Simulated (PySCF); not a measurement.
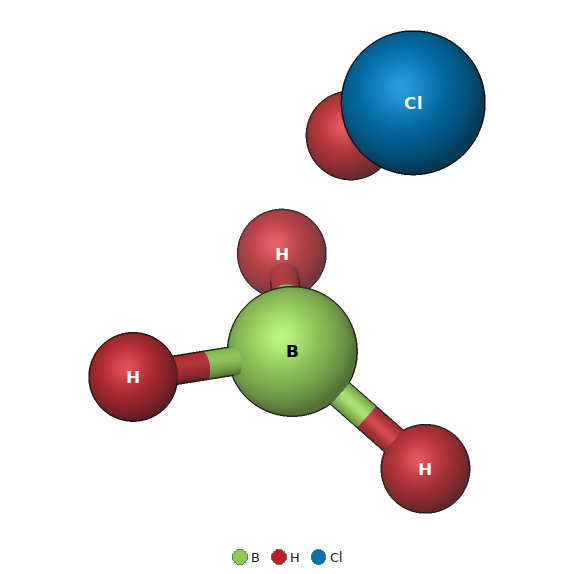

Computed geometry: PBE0-D4/def2-TZVP saddle-point search. Level of theory: RHF-CCSD(T), frozen core/def2-SVP, density fitting (PySCF 2.14.0).

### What is the T1 diagnostic?

0.011.

Timing: the CCSD(T)/def2-SVP run behind this (6 atoms in its input) needed 11 s of wall time on 4 threads of AMD EPYC. The host was shared with other jobs, which can slow a run.
